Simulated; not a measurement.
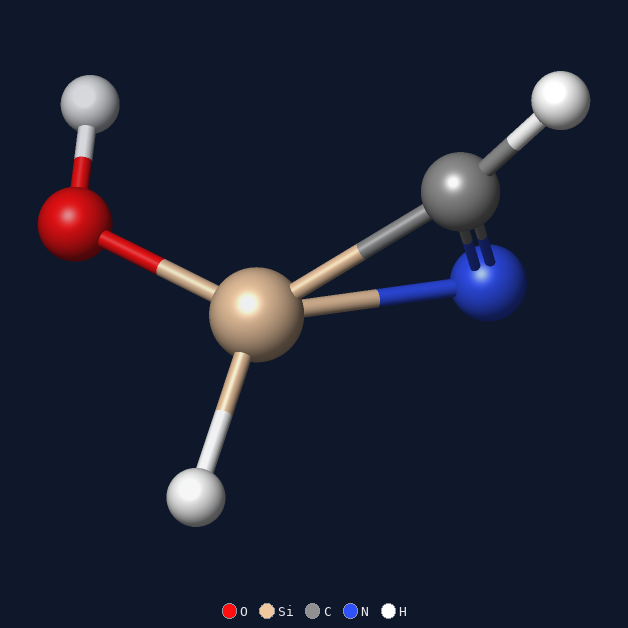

The structure as it stands in the input.

The calculation was set up as follows.

```yaml
crystal:
  periodic: [false, false, false]
  atoms:
    - {symbol: O, position_ang: [-0.957331, 1.089631, -1.004716]}
    - {symbol: Si, position_ang: [-0.011209, 0.551706, 0.208791]}
    - {symbol: C, position_ang: [0.796751, -1.013501, 0.274587]}
    - {symbol: N, position_ang: [-0.287427, -1.011863, 0.978033]}
    - {symbol: H, position_ang: [-1.311645, 0.447071, -1.622313]}
    - {symbol: H, position_ang: [0.358257, 1.724688, 1.007453]}
    - {symbol: H, position_ang: [1.473905, -1.855731, 0.112466]}
basis:
  gaussian: {orbitals: def2-SVP}
hamiltonian: {xc: {name: r2SCAN}}
md: {timestep: 1 fs, n_steps: 50, ensemble: nvt_nose_hoover, temperature: 1500, initial_velocities: maxwell_boltzmann, seed: 596}
```

Command:

```sh
dft run in.yaml --threads 2 --pin off --events-out ev --progress --plain --max-ram 4352MiB
```

Output (its end):

```
mean field -12489.58848777 eV, -458.9839111783 hartree, gradient 1.9e-5 eV, S^2 0.000000; 1 other end points of the search recorded, 0 dependent functions left out
the calculation of the forces begins
reference -12489.58849613 eV, -458.9839114856 hartree; 19, 19 occupied and 56, 56 virtual orbitals, 843 factors
md step    50: t =    50.00 fs  T =   291.6 K  F+E_penalty+E_count = -12489.58848777 eV  E_kin = 0.188459 eV  conserved = -12489.45683142 eV  (28 SCF iters)
Total energy: -12489.58849613 eV, -458.9839114856 hartree
Atom 0 at    -0.983199     1.008361    -1.045744 Å, force     4.792990     1.217776     1.646624 eV/Å
Atom 1 at     0.031210     0.577437     0.237019 Å, force    -1.516601     0.366076    -0.528099 eV/Å
Atom 2 at     0.882581    -0.968579     0.302701 Å, force    -3.224262    -3.124603     0.787859 eV/Å
Atom 3 at    -0.387809    -1.018707     0.908917 Å, force     4.357729     0.135554    -1.571062 eV/Å
Atom 4 at    -1.850370     0.827185    -1.250306 Å, force    -3.145651    -0.922151    -0.346323 eV/Å
Atom 5 at     0.514566     1.592916     1.229188 Å, force    -0.451054     0.188969    -0.698568 eV/Å
Atom 6 at     1.457192    -1.971235     0.008846 Å, force    -0.813151     2.138379     0.709569 eV/Å
Dipole moment:    -0.005420     0.197413    -0.192961 e Å
```

The calculation finished and met its thresholds.

Time and hardware: the calculation behind this (7 atoms in its input) took 90 s (wall time) on 2 threads of Arm Neoverse V1. The host was shared, so the time is rough. The program was a development build.
